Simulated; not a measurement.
```sh
dft run in.yaml --threads 2 --pin off --events-out ev --progress --plain --max-ram 4352MiB
```

```yaml
crystal:
  periodic: [false, false, false]
  atoms:
    - {symbol: O, position_ang: [-1.033507, 1.070034, -0.975432]}
    - {symbol: Si, position_ang: [-0.083775, 0.969945, 0.418048]}
    - {symbol: C, position_ang: [0.737493, -0.645441, 0.337514]}
    - {symbol: S, position_ang: [0.927610, -1.517436, -1.085134]}
    - {symbol: H, position_ang: [-0.815625, 0.285900, -1.509672]}
    - {symbol: H, position_ang: [-1.026804, 0.828536, 1.599915]}
    - {symbol: H, position_ang: [1.294608, -0.991537, 1.214759]}
basis:
  gaussian: {orbitals: "def2-TZVPPD.json"}
total_charge: -1
hamiltonian: {xc: r2scan, dispersion: d4}
```

Describe the molecule in this file.

Formula CH3OSSi(-). The point group is C1. Coordination: 1 O bent; 1 Si trigonal pyramidal; 1 C trigonal planar.

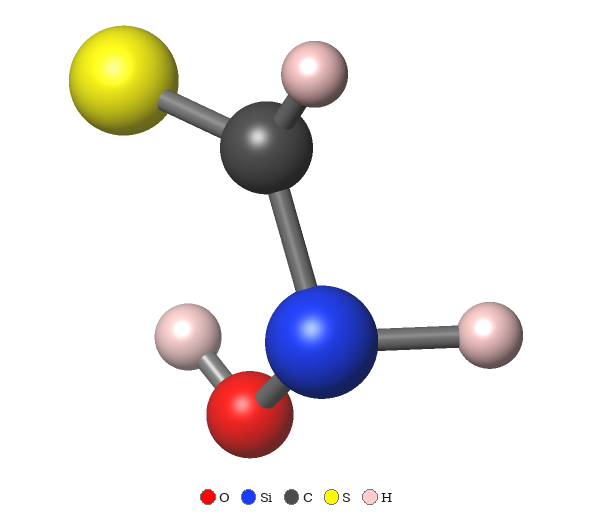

A run of the r2SCAN-D4/def2-TZVPPD calculation behind this (7 atoms in its input) took 9 s on 2 threads of Intel Xeon Platinum 8259CL. The host was shared, and the program was a development build.
